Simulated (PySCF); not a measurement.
```xyz
8

C     0.0149    0.7791    0.0018
C     1.0848   -0.1453    0.0361
N     0.6394   -1.3692    0.0127
O    -0.7073   -1.3038   -0.0373
C    -1.0849   -0.0243   -0.0435
H     0.0612    1.8470    0.0094
H     2.1374    0.0471    0.0769
H    -2.1364    0.1787   -0.0807
```

Geometry: GFN2-xTB.

The calculation used PBE0/def2-SVPD, SCF density, gas phase (PySCF).

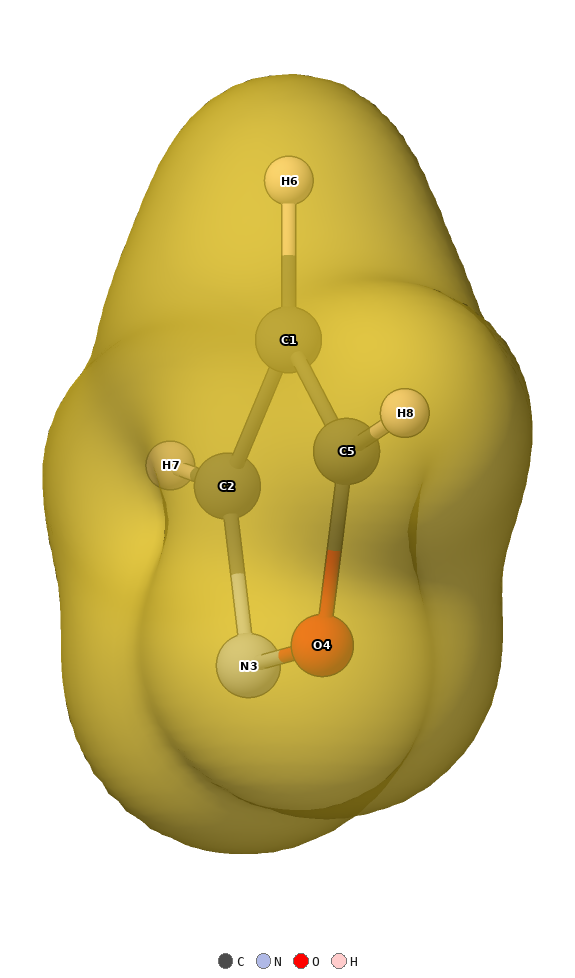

C₃H₃NO (isoxazole). Isosurface of the total electron density at 0.1 e/Å³ (yellow), seen at an oblique angle.

> Which contacts does the surface bridge?

At this value the surface is in one piece. It bridges the sampled C–N (1.30 Å), C–O (1.33 Å), N–O (1.35 Å) and C–C (1.36 Å) contacts, where the density stays above the isovalue. On the grid the lowest density along these lines, outside the cores, is 2.5 e/Å³ (C–N, 1.30 Å), 2 e/Å³ (C–O, 1.33 Å), 2.4 e/Å³ (N–O, 1.35 Å) and 2.2 e/Å³ (C–C, 1.36 Å).

Time and hardware: the TDDFT PBE0/def2-SVPD run behind this (8 atoms in its input) took 8.3 s of wall time on one thread of Arm Neoverse V2, with a peak memory of 0.56 GiB. The host was shared with other jobs.
